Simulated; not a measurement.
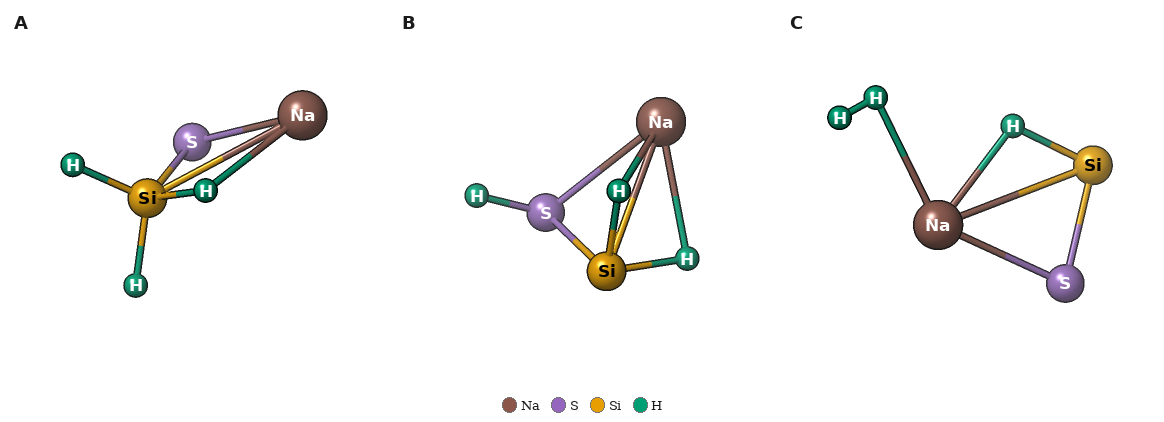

3 stationary structures of one formula. Geometries: PBE0-D4/def2-TZVP. Electronic energies: RHF-CCSD(T) (frozen core)/def2-TZVPP, without zero-point energy. No frequency run is at hand to confirm each as a minimum.

Which is lowest in energy, and by how much?

Answer. A is lowest (Cs); B lies 120.1 kJ/mol above it (C1), C lies 156.6 kJ/mol above it.

Timing: 3 timed runs behind this (CCSD(T)/def2-TZVPP; inputs of 6 atoms) needed 36 to 39 s of wall time each, on 2 threads of Arm Neoverse N1. The hosts were shared, and the program was a development build.
